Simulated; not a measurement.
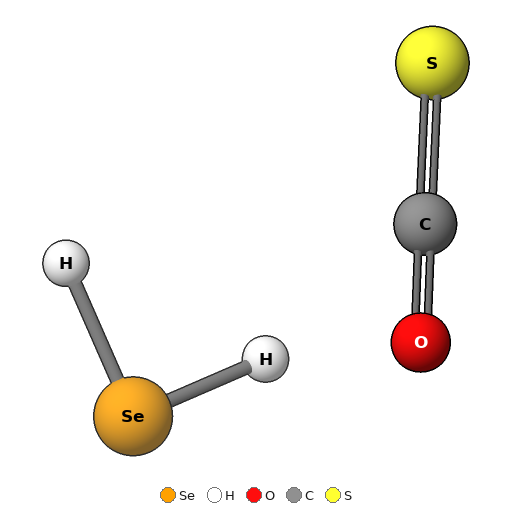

Geometry: a pair of rigid molecules at a changed separation. Level of theory: RKS PBE0-D4/def2-TZVPPD.

Question: What is the HOMO energy (Kohn–Sham orbital)?

Answer: −7.17 eV.

Question: Estimate the LUMO energy (Kohn–Sham orbital).

Answer: −0.88 eV.

The PBE0-D4/def2-TZVPPD run behind this (6 atoms in its input) needed 3.9 s of wall time on 4 threads of Arm Neoverse N1. The host was shared with other jobs. The program was a development build.
